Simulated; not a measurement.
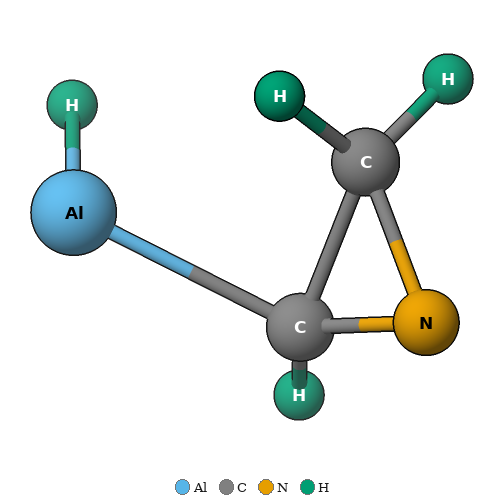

Ball-and-stick drawing of a structure.

The geometry was computed by an optimisation with PBE-D4/def2-SVP. No frequency run is at hand to confirm it as a minimum.

Which formula does it have?

Answer. C2H4AlN, 8 atoms: 2 carbon, 4 hydrogen, 1 aluminium and 1 nitrogen.

How many bonds of each kind are drawn?

Answer. 3 C–H, 2 C–N, 1 C–Al, 1 Al–H, 1 C–C. Sticks follow a distance rule.

How many atoms are distinct by symmetry?

Answer. 8: 1 Al, 1 C, 1 N, 1 C, 1 H, 1 H, 1 H, 1 H.

Which point group does it belong to?

Answer. C1.

The calculation behind this (8 atoms in its input) needed 21 s of wall time on 2 threads of Intel Xeon Platinum 8488C. The host was shared, so the time is rough. The program was a development build.
